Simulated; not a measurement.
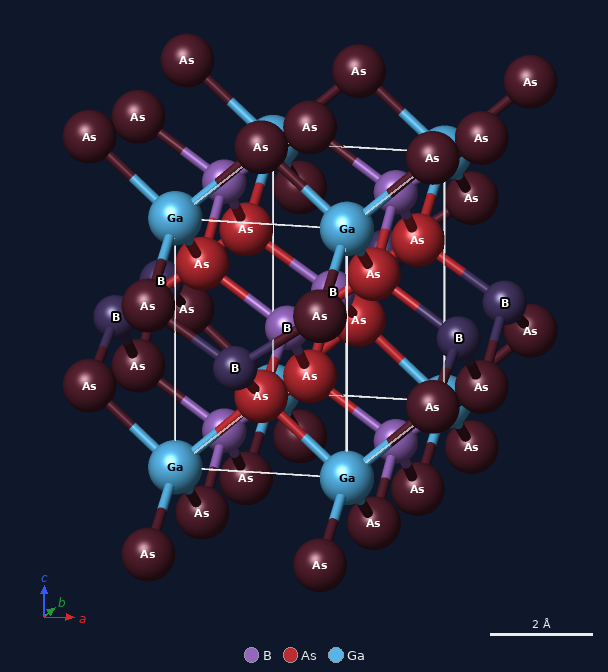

Drawn in the ball-and-stick manner and seen slightly off an axis. One conventional unit cell is outlined, and atoms on its boundary appear in each equivalent place. Neighbours across the faces are drawn wherever a bond reaches them, in fainter colours.

GaB$_{3}$As$_{4}$, space group Pmm2 (No. 25), a = 3.516 Å, b = 7.100 Å, c = 5.031 Å, α = 90.00°, β = 90.00°, γ = 90.00°. The cell started as a structure type filled with these elements by a generator (whether the compound takes this form wasn't checked). Earlier steps of the study, as a rule a relaxation of our own, may have changed the cell and positions, so they can lie some per cent off the listed ones. An electronic-structure calculation with the program was run on it.

This one geometry was computed with an electronic-structure code (DFT, plane waves, PAW) at five levels of theory: PBE0, PBE with spin-orbit coupling, r2SCAN, HSE06 and PBE. It was relaxed beforehand with r2SCAN.

Which level gives the highest pressure at this volume, and what does that say about its equilibrium volume?

Answer. Highest: PBE with spin-orbit coupling (2.3 GPa) and PBE (2.3 GPa), which points to the largest equilibrium volume. Lowest, with the smallest volume: PBE0 (-0.5 GPa), r2SCAN (0.0 GPa) and HSE06 (-0.3 GPa). Levels within 0.5 GPa of each other can't be told apart.

How does the band gap change with the level of theory?

Answer. PBE with spin-orbit coupling: a gap of 0.44 eV, indirect; PBE: a gap of 0.46 eV, indirect; r2SCAN: a gap of 0.69 eV, indirect; HSE06: a gap of 1.12 eV, indirect; PBE0: a gap of 1.81 eV, indirect.

Collect the results in a table.

Answer.
| level | cutoff (eV) | k-mesh of the run's cell | gap (eV) | pressure (GPa) |
| --- | --- | --- | --- | --- |
| PBE0 | 420 | 4×2×4 | 1.81 | -0.5 |
| PBE with spin-orbit coupling | 420 | 8×4×6 | 0.44 | 2.3 |
| r2SCAN | 500 | 8×4×6 | 0.69 | 0.0 |
| HSE06 | 420 | 4×2×4 | 1.12 | -0.3 |
| PBE | 420 | 8×4×6 | 0.46 | 2.3 |

Gaps are taken on the k-mesh, the band path or extra points of each run.

Run times: 5 timed runs behind this (inputs of 8 atoms) took 21 s to 2.2 min of wall time each (median 1.9 min), on 4 threads of Arm Neoverse V1. For example: PBE band structure, 21 s; r2SCAN single point, 31 s; HSE06 single point, 2.2 min; PBE0 single point, 2.2 min. Launch command: `dft run input.yaml --threads 4 --pin off --max-ram 6451MiB --backend cpu --events-out ev --progress --plain --runs-dir out`. This isn't a like-for-like benchmark. The hosts were shared, and the program was a development build.
